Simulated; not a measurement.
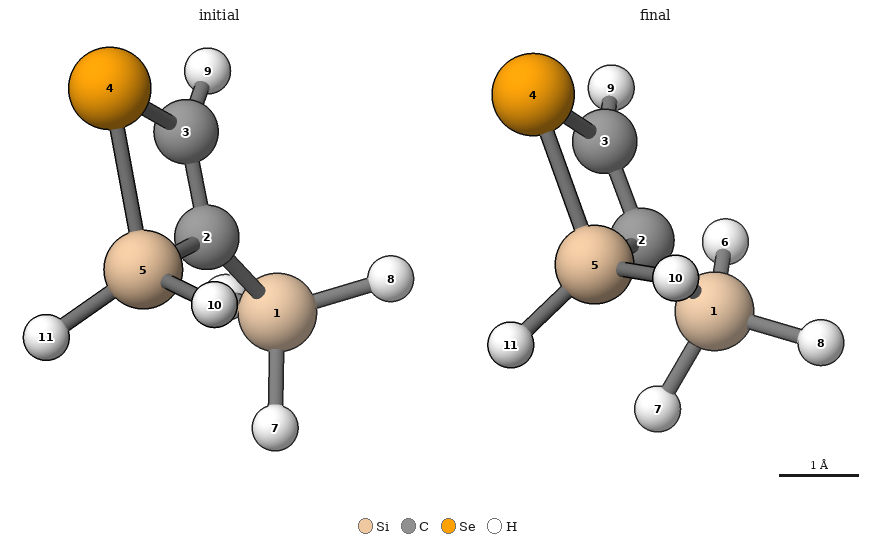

The structure of C₂H₆SeSi₂ before (left) and after (right) a relaxation, at one scale.

The picture is a ball-and-stick view, seen from a free direction.

The start comes from PBE-D4/def2-SVP.

Computed with RKS PBE0-D4/def2-TZVP.

The input:
```yaml
crystal:
  periodic: [false, false, false]
  atoms:
    - {symbol: Si, position_ang: [-1.776667, -0.310845, -0.196154]}
    - {symbol: C, position_ang: [0.022479, 0.045390, 0.168324]}
    - {symbol: C, position_ang: [0.572529, 0.487050, 1.340605]}
    - {symbol: Se, position_ang: [2.495947, 0.710252, 1.258996]}
    - {symbol: Si, position_ang: [1.630870, -0.029913, -0.786423]}
    - {symbol: H, position_ang: [-2.340936, -1.321544, 0.768701]}
    - {symbol: H, position_ang: [-1.898484, -0.862229, -1.590851]}
    - {symbol: H, position_ang: [-2.621301, 0.934601, -0.105314]}
    - {symbol: H, position_ang: [0.054138, 0.721069, 2.290635]}
    - {symbol: H, position_ang: [1.804933, 0.953184, -1.910176]}
    - {symbol: H, position_ang: [2.122093, -1.384014, -1.217842]}
basis:
  gaussian: {orbitals: def2-TZVP}
hamiltonian: {xc: pbe0, dispersion: d4}
relax: {f_tol: 0.005, max_steps: 150}
```

Run as
```bash
dft run in.yaml --threads 4 --pin off --events-out ev --progress --plain --max-ram 10444MiB
```

Question: Describe what moved and what it gained.

Answer: H6 moves most after the best rigid fit: 1.08 Å. Largest moves by element: H 1.08 Å, C 0.29 Å, Se 0.23 Å, Si 0.21 Å. Near-neighbour distances that change, for instance: Se4–Si5 2.341 → 2.307 Å, C2–C3 1.368 → 1.347 Å, Si1–H6 1.507 → 1.488 Å, Si5–H10 1.503 → 1.484 Å. Bond angles that change, for instance: Si1–C2–Si5 136.0° → 138.4°, Si1–C2–C3 128.0° → 125.6°, C2–Si1–H6 111.3° → 109.2°. Among other motions, torsion angles change about Si1–C2 by about 55°. Over 20 accepted moves (22 points after the start) the energy falls by 9.28 kJ/mol. Largest force component: 0.65 eV/Å at the start, 0.0026 eV/Å at the end. The line search rejected the trial steps at points 7, 15 of the run, counted from 0. The run took 3.5 min on 4 threads of Arm Neoverse N1, on a shared host.
